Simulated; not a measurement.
# Work function of Cl/Al(110)

A slab of Cl/Al(110) between vacuum on both sides (PBE, 4 × 5 k-points in the plane). The curve is the electrostatic potential energy of an electron, averaged over planes parallel to the surface; zero is the Fermi level.

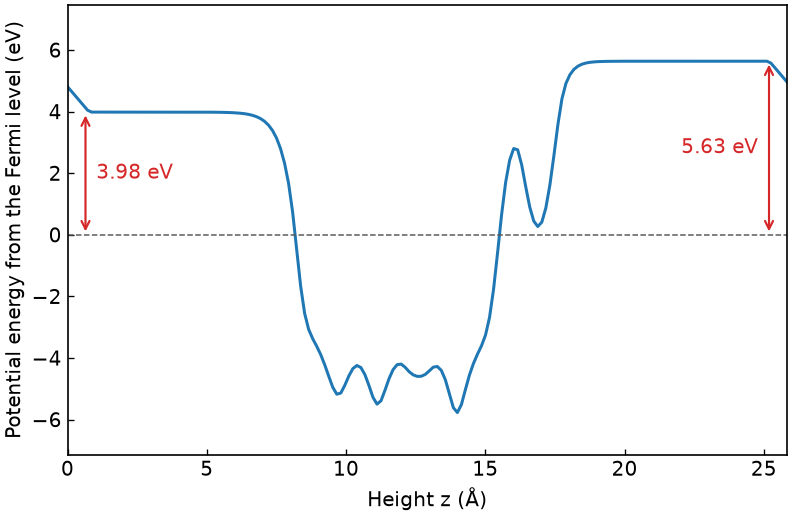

Away from the slab the potential is flat, and its height above the Fermi level is the work function: 5.63 eV on the upper face and 3.98 eV on the lower one. The difference of 1.65 eV is the step that the slab's dipole makes between its two sides. The kink at the cell's edge is the counter-step of the dipole correction. There is one Cl atom to 23.2 Å² of surface. Cl sits on the upper face alone, on top of metal atoms; whether it would rather sit elsewhere isn't told here. The lower face is bare. Near the atoms the curve depends on how their cores are smoothed; only its flat parts count here. With so few layers the work function can still change by about a tenth of an eV as the slab grows.

Values given without a source come from calculations.

Measured cost: 1.7 min on 4 threads of Intel Xeon Platinum 8488C (Sapphire Rapids), shared host (relaxation of atoms and DOS, PBE, Al10Cl, 22 atoms, k-mesh 4×5×1, cutoff 420 eV).
